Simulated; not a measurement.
# Lattice dynamics of BPd3C (built on the sites of a database entry of AlPt3C)

Wanted: phonon frequencies of BPd3C (built on the sites of a database entry of AlPt3C) and what follows from them.

Calculated with an electronic-structure code; DFT PBEsol, scalar-relativistic, plane waves, PAW.

The structure was built from a prototype and need not be the compound's stable phase.

**1. Starting point**

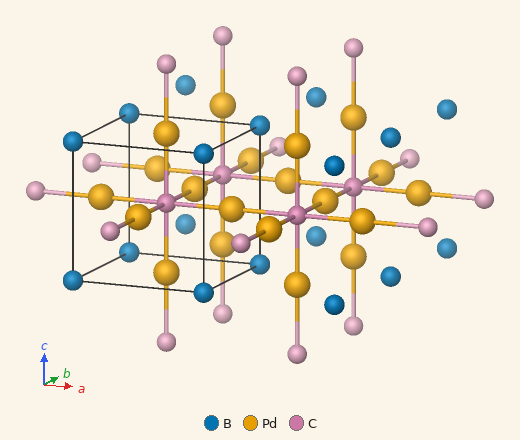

The starting structure, seen slightly off an axis (boron blue, palladium orange, carbon pink). 2×2×1 cells are drawn. Some periodic images of atoms are drawn too.

Structure file:

```cif
data_structure
_symmetry_space_group_name_H-M 'Pm-3m'
_symmetry_Int_Tables_number 221
_cell_length_a 4.1067
_cell_length_b 4.1067
_cell_length_c 4.1067
_cell_angle_alpha 90.000
_cell_angle_beta 90.000
_cell_angle_gamma 90.000
_cell_volume 69.26
loop_
_atom_site_label
_atom_site_type_symbol
_atom_site_symmetry_multiplicity
_atom_site_Wyckoff_symbol
_atom_site_fract_x
_atom_site_fract_y
_atom_site_fract_z
_atom_site_occupancy
B1 B 1 a 0.00000 0.00000 0.00000 1
Pd1 Pd 3 c 0.00000 0.50000 0.50000 1
C1 C 1 b 0.50000 0.50000 0.50000 1
```

**2. Coarse relaxation**

A rough relaxation comes first, because large forces or stress need no tight tolerances yet.

input.yaml

```yaml
crystal:
  lattice:
    - [4.1067, 0.0, 0.0]
    - [0.0, 4.1067, 0.0]
    - [0.0, 0.0, 4.1067]
  atoms:
    - { symbol: B, position: [0.0, 0.0, 0.0] }
    - { symbol: Pd, position: [0.0, 0.5, 0.5] }
    - { symbol: Pd, position: [0.5, 0.0, 0.5] }
    - { symbol: Pd, position: [0.5, 0.5, 0.0] }
    - { symbol: C, position: [0.5, 0.5, 0.5] }
kpoints:
  mp_grid: { grid: [6, 6, 6] }
hamiltonian:
  xc: pbesol
scf:
  occupations: { method: gaussian, width: 0.1 }
output:
  forces: true
  stress: true
  eigenvalues: true
relax:
  adjacent_minimum: "off"
  f_tol: 0.05
  max_steps: 80
  cell: { stress_tol: 0.5 }
```

Started as:

```console
$ dft run input.yaml --threads 8 --pin off --max-ram 14336MiB --backend cpu --events-out ev --progress --plain --runs-dir out
```

Numbers of over 12 decimals in the logs are rounded to 6 here.

Output:

```text
The last accepted step is kept in <dir> (removed where the run ends without a failure and the disk answers)
Engine: dft, aarch64-unknown-linux-gnu
Pseudopotentials: kind: paw
Pseudopotential: B, paw, valence charge 3, recommended cutoff 420 eV (normal), B.paw
Pseudopotential: Pd, paw, valence charge 18, recommended cutoff 420 eV (normal), Pd.paw
[...]
F+E_penalty+E_count = -21114.72601076 eV   max|allowed force component| = 1.114e-29 eV/Å   (the final SCF, on the basis selected at the relaxed cell)
  cell:  # Å, volume = 64.2721 Å³
    - [4.005661, 0, 0]
    - [0, 4.005661, 0]
    - [0, 0, 4.005661]
  atoms:
    - { symbol: B, position: [0, 0, 0] }
    - { symbol: Pd, position: [0, 0.5, 0.5] }
    - { symbol: Pd, position: [0.5, 0, 0.5] }
    - { symbol: Pd, position: [0.5, 0.5, 0] }
    - { symbol: C, position: [0.5, 0.5, 0.5] }
[key lines of the parts left out:]
SCF converged after 6 iterations
Free energy (F): -21114.726011 eV
Fermi energy:    16.049012 eV
P = ⅓ Tr σ = -0.3196 GPa (-3.196 kbar)
```

Wall time 1.8 s (8 threads of Arm Neoverse V2, shared host); peak memory 0.42 GiB; 11 s of CPU time.

Step by step:

```csv
step,energy less that of the first step (eV),largest force component (eV/Å),pressure (GPa),volume (Å³)
1,0.0000,0.0000,-12.13,69.26
2,-0.2097,0.0000,1.82,63.58
3,-0.2123,0.0000,-0.30,64.27
4*,-0.2083,0.0000,-0.32,64.27
```

Relaxation steps marked * repeat the geometry before them on a plane-wave basis chosen anew for their cell, so energy and pressure can jump there.

Forces are held to the 48 operations that the run works with; a distortion that breaks them can't arise in this run.

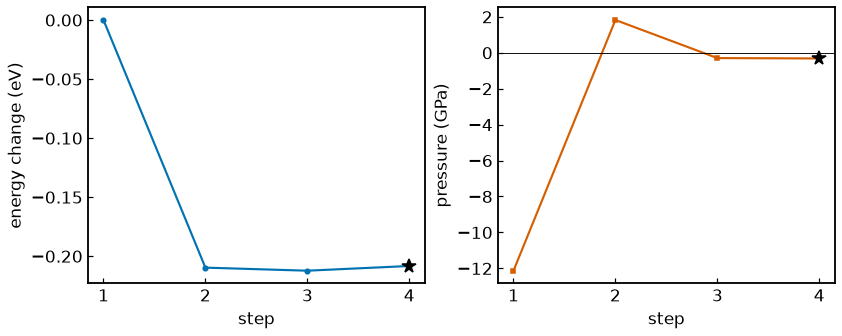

Energy and pressure along the relaxation. Stars mark steps on a basis chosen anew.

```csv
"conventional cell, symmetrised",before,after,change
a (Å),4.107,4.006,-2.5 %
b (Å),4.107,4.006,-2.5 %
c (Å),4.107,4.006,-2.5 %
volume (Å³/atom),13.85,12.85,-7.2 %
```

Final coordinates:

```xyz
5
Lattice="4.0057 0.0000 0.0000 0.0000 4.0057 0.0000 0.0000 0.0000 4.0057" Properties=species:S:1:pos:R:3 pbc="T T T"
B     0.0000    0.0000    0.0000
Pd    0.0000    2.0028    2.0028
Pd    2.0028    0.0000    2.0028
Pd    2.0028    2.0028    0.0000
C     2.0028    2.0028    2.0028
```

This step gave:

```
pressure          : -0.3196 GPa
volume per atom   : 12.85 Å³
gap on the k-mesh : 0 eV
```

In this step the volume went from 13.85 to 12.85 Å³/atom.

**3. Bringing the structure to rest**

Harmonic phonons are second derivatives at a point where the forces vanish, and they are wanted at zero stress, so atoms and cell are relaxed first.

input.yaml, the sections that differ from step 2:

```yaml
crystal:
  lattice:
    - [4.0056605855, 0.0, 0.0]
    - [0.0, 4.0056605855, 0.0]
    - [0.0, 0.0, 4.0056605855]
  atoms:
    - { symbol: B, position: [0.0, 0.0, 0.0] }
    - { symbol: Pd, position: [0.0, 0.5, 0.5] }
    - { symbol: Pd, position: [0.5, 0.0, 0.5] }
    - { symbol: Pd, position: [0.5, 0.5, 0.0] }
    - { symbol: C, position: [0.5, 0.5, 0.5] }
kpoints:
  mp_grid: { grid: [8, 8, 8] }
relax:
  adjacent_minimum: "off"
  f_tol: 0.005
  max_steps: 80
  cell: { stress_tol: 0.05 }
# hamiltonian, scf, output: as in step 2
```

Output:

```text
[...]
Crystal: 5 atoms, lattice volume = 64.272 Å³
Basis set: ecut = 420 eV, 1237 PW (Γ), exchange–correlation on 54×54×54 points (8 copies of the dense FFT grid, shifted against one another)
Bands: 37, of which v1, the nominal top of the filled ones, is band 31 counted from 1 (30 counted from 0)
Symmetry: 48 space group operations
[...]
k-points: 35 of 512
[...]
--- Relaxed structure (2 steps of the walk, 2 accepted, 1 SCFs on fresh bases) ---
[...]
cell:  # Å, volume = 64.2008 Å³
    - [4.004178, 0, 0]
    - [0, 4.004178, 0.0]
    - [0, 0.0, 4.004178]
  atoms:
    - { symbol: B, position: [0, 0, 0] }
    - { symbol: Pd, position: [0, 0.5, 0.5] }
    - { symbol: Pd, position: [0.5, 0, 0.5] }
    - { symbol: Pd, position: [0.5, 0.5, 0] }
    - { symbol: C, position: [0.5, 0.5, 0.5] }
[key lines of the parts left out:]
SCF converged after 8 iterations
Free energy (F): -21114.749518 eV
Fermi energy:    16.120945 eV
P = ⅓ Tr σ = 0.0107 GPa (0.107 kbar)
```

It took 2.1 s on 8 threads; peak memory 0.46 GiB; 13 s of CPU time.

Little changed from the start: no atom moved by 0.005 Å and no cell edge by 0.1 %.

This step gave:

- pressure: 0.01067 GPa
- volume per atom: 12.84 Å³

In this step the volume went from 12.85 to 12.84 Å³/atom.

**4. Relaxing to small forces for the phonons**

Phonons need a cell at rest on their own settings, so the relaxation is repeated with tight tolerances on forces and stress on the k mesh and occupations of the first response run.

input.yaml

```yaml
crystal:
  lattice:
    - [4.0041783748, 0.0, 0.0]
    - [0.0, 4.0041783748, 0.0]
    - [0.0, 0.0, 4.0041783748]
  atoms:
    - { symbol: B, position: [0.0, 0.0, 0.0] }
    - { symbol: Pd, position: [0.0, 0.5, 0.5] }
    - { symbol: Pd, position: [0.5, 0.0, 0.5] }
    - { symbol: Pd, position: [0.5, 0.5, 0.0] }
    - { symbol: C, position: [0.5, 0.5, 0.5] }
kpoints:
  mp_grid: { grid: [8, 8, 8] }
hamiltonian:
  xc: pbesol
scf:
  occupations: { method: methfessel_paxton, width: 0.15 }
output:
  forces: true
  stress: true
  eigenvalues: true
relax:
  adjacent_minimum: "off"
  f_tol: 0.001
  max_steps: 60
  cell: { stress_tol: 0.01 }
```

Output:

```text
[...]
Crystal: 5 atoms, lattice volume = 64.201 Å³
Basis set: ecut = 420 eV, 1237 PW (Γ), exchange–correlation on 54×54×54 points (8 copies of the dense FFT grid, shifted against one another)
Bands: 37, of which v1, the nominal top of the filled ones, is band 31 counted from 1 (30 counted from 0)
Symmetry: 48 space group operations
[...]
k-points: 35 of 512
[...]
--- Relaxed structure (2 steps of the walk, 2 accepted, 1 SCFs on fresh bases) ---
[...]
cell:  # Å, volume = 64.1860 Å³
    - [4.003872, 0, 0.0]
    - [0, 4.003872, 0]
    - [0, 0, 4.003872]
  atoms:
    - { symbol: B, position: [0, 0, 0] }
    - { symbol: Pd, position: [0, 0.5, 0.5] }
    - { symbol: Pd, position: [0.5, 0, 0.5] }
    - { symbol: Pd, position: [0.5, 0.5, 0] }
    - { symbol: C, position: [0.5, 0.5, 0.5] }
[key lines of the parts left out:]
SCF converged after 6 iterations
Free energy (F): -21114.738690 eV
Fermi energy:    16.123937 eV
P = ⅓ Tr σ = 0.0025 GPa (0.025 kbar)
```

Run time: 1.9 s. Hardware: 8 threads; peak memory 0.47 GiB; 12 s of CPU time.

Little changed from the start: no atom moved by 0.005 Å and no cell edge by 0.1 %.

Numbers from this step:

```yaml
pressure: 0.002525 GPa
```

The forces vanish by symmetry and the pressure is 0.003 GPa, within the tolerances set. The cell now holds 12.84 Å³/atom.

**5. Linear response at the zone centre**

The zone centre comes first: it holds the modes that light can see, as far as symmetry allows. No field response is asked, since the mesh shows no gap.

input.yaml, the sections that differ from step 4:

```yaml
crystal:
  lattice:
    - [4.0038716247, 0.0, 0.0]
    - [0.0, 4.0038716247, 0.0]
    - [0.0, 0.0, 4.0038716247]
  atoms:
    - { symbol: B, position: [0.0, 0.0, 0.0] }
    - { symbol: Pd, position: [0.0, 0.5, 0.5] }
    - { symbol: Pd, position: [0.5, 0.0, 0.5] }
    - { symbol: Pd, position: [0.5, 0.5, 0.0] }
    - { symbol: C, position: [0.5, 0.5, 0.5] }
output:
  eigenvalues: true
phonons:
  method: dfpt
# kpoints, hamiltonian, scf: as in step 4
# relax: removed
```

Output:

```text
zone centre: on kpoints.mp_grid the ground state, and the responses unless they are solved on pairs of k-points, stand on 125 of the mesh's 512 k-points, reduced under 8 symmetry operations, with k and −k counted as one. Each operation leaves every solved displacement unchanged or reverses it
[...]
Crystal: 5 atoms, lattice volume = 64.186 Å³
Basis set: ecut = 420 eV, 1237 PW (Γ), exchange–correlation on 54×54×54 points (8 copies of the dense FFT grid, shifted against one another)
Bands: 37, of which v1, the nominal top of the filled ones, is band 31 counted from 1 (30 counted from 0)
Symmetry: 48 space group operations
k-points: 125 of 512 (irreducible under 8 space group operations)
[...]
SCF iter   1: F=—  HF=-21114.768585 eV  |F-HF|=—  |Δ(HF+E_count)|=         —  Δρ=1.22e-2  dr2=1.20e-1  ethr=1.77e-3  ⟨swp⟩=5.0  Hψ=17409  notcnv=0
[...]
SCF iter   9: F=-21114.738690 eV  HF=-21114.738690 eV  |F-HF|=7.28e-12  |Δ(HF+E_count)|=  1.09e-11  S|Δr|=    0.00e0  Δρ=1.05e-7  dr2=7.45e-12  ethr=1.00e-12  ⟨swp⟩=9.2  Hψ=21505  notcnv=0
SCF 1 converged in 9 iterations: F = -21114.738690 eV  dr2 = 7.45e-12
[...]
DFPT response loops at Γ: preconditioner auto → Kerker (q_TF=auto, 2.705 Å⁻¹) (partly filled bands, converged f_vac=0.000); β = 1.00, the filter's whole step (`scf.mixing.beta` (0.50) is not read by the response loops under this deck's `scf.mixing.preconditioner`; to damp them name `kerker` or `kerker_dos`, under which they read `scf.mixing.beta`, and type it under 1.00, their step now; both keys bind the ground state too); Broyden in place of MSR1
SCF converged after 9 iterations
[...]
Free energy (F): -21114.738690 eV
[...]
Internal energy: -21114.742141 eV  (E = F + TS)
E sigma→0 (E₀):  -21114.739553 eV
Entropy (-TS):   0.003451 eV (0.690 meV/atom)
Fermi energy:    16.123938 eV
[...]
--- Band table (eV; the first three rows and the last of 125) ---
  k-point 0: bands = [... 27 lower, 15.0689, 15.0689, 15.0689, 15.2073, 16.8770, 16.8770, 16.8770, 17.0067, ... 2 higher]
  k-point 1: bands = [... 27 lower, 15.0691, 15.1081, 15.2592, 15.2592, 16.4705, 17.0806, 17.0806, 17.7518, ... 2 higher]
  k-point 2: bands = [... 27 lower, 14.8288, 15.0696, 15.7065, 15.7065, 16.6550, 17.5778, 17.5778, 18.3793, ... 2 higher]
  k-point 124: bands = [... 27 lower, 14.1610, 14.9808, 14.9808, 14.9808, 15.5653, 18.4970, 18.4970, 18.4970, ... 2 higher]
--- Phonons (Γ-DFPT): 4 representative perturbations + reference, on 125 of 512 k-points (Σ response iterations 13) ---
  k mesh reduced under 8 symmetry operations, with k and −k counted as one. Each operation leaves every solved displacement unchanged or reverses it
  ASR residual: 8.697e-5 → 0.000e0 eV/Å²; symmetrization residual: 4.546e-6 eV/Å²
  ASR residual per site (eV/Å²): 2.34e-5 8.70e-5 8.70e-5 8.70e-5 3.53e-5
  Γ frequencies (cm⁻¹): -294.90 -294.90 -294.90 -98.08 -98.08 -98.08 0.00 0.00 0.00 57.09 57.09 57.09 453.38 453.38 453.38
  non-analytic LO–TO correction: not included (Born effective charges unavailable; polar crystals: no LO–TO splitting at Γ)
```

It took 20 s on 8 threads; peak memory 1.2 GiB; 2.3 min of CPU time.

The column dr2 measures how far the density is from self-consistency, as an energy; F and HF (Harris–Foulkes) agree once it is small.

Numbers from this step:

| Quantity | Value |
| --- | --- |
| sum-rule residual before enforcement | 8.70e-5 eV/Å² |
| point group | m-3m |
| highest optical mode at the zone centre (no LO-TO term) | 453.4 cm⁻¹ |
| lowest optical zone-centre mode | -294.9 cm⁻¹ |

Patterns of degenerate modes are one choice out of their space. The modes at Γ (shares of kinetic energy by element, %) (negative means imaginary):

```csv
mode,frequency (cm⁻¹),symmetry,B %,Pd %,C %
1,-294.9,T1u,84,12,4
2,-294.9,T1u,84,12,4
3,-294.9,T1u,84,12,4
4,-98.1,T2u,0,100,0
5,-98.1,T2u,0,100,0
6,-98.1,T2u,0,100,0
7,0.0,acoustic,3,93,4
8,0.0,acoustic,3,93,4
9,0.0,acoustic,3,93,4
10,57.1,T1u,12,68,20
11,57.1,T1u,12,68,20
12,57.1,T1u,12,68,20
13,453.4,T1u,0,26,73
14,453.4,T1u,0,26,73
15,453.4,T1u,0,26,73
```

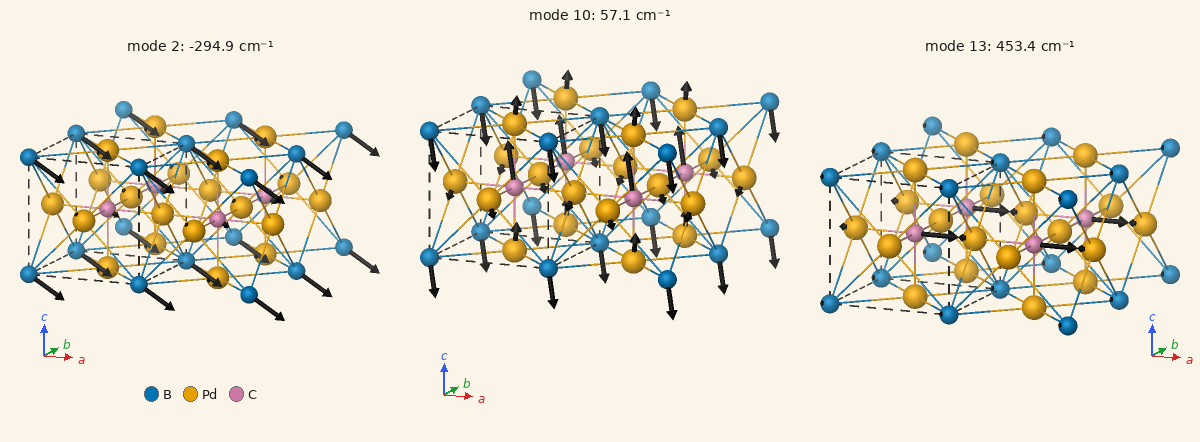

Displacement patterns of modes 2, 10 and 13 at Γ; arrows are exaggerated. 2×2×1 cells are drawn. Some periodic images of atoms are drawn too.

Before it was imposed, the acoustic sum rule was missed by 8.7e-5 eV/Å². Small misses are needed for a sound result but don't prove that mesh and cutoff are converged. The lowest optical mode is imaginary, 294.9i cm⁻¹, so the energy falls along it.

(Part 1 of 2 ends here.)

[Logs are printed without paths, hosts, clocks, repeated set-up lines and the standing remarks that a program may print on its own settings, such as how far it seeks lower states.]

[Hosts, paths, dates, database ids (printed as entryN), source tags and the programs' standing remarks are cut or masked in the printed files.]
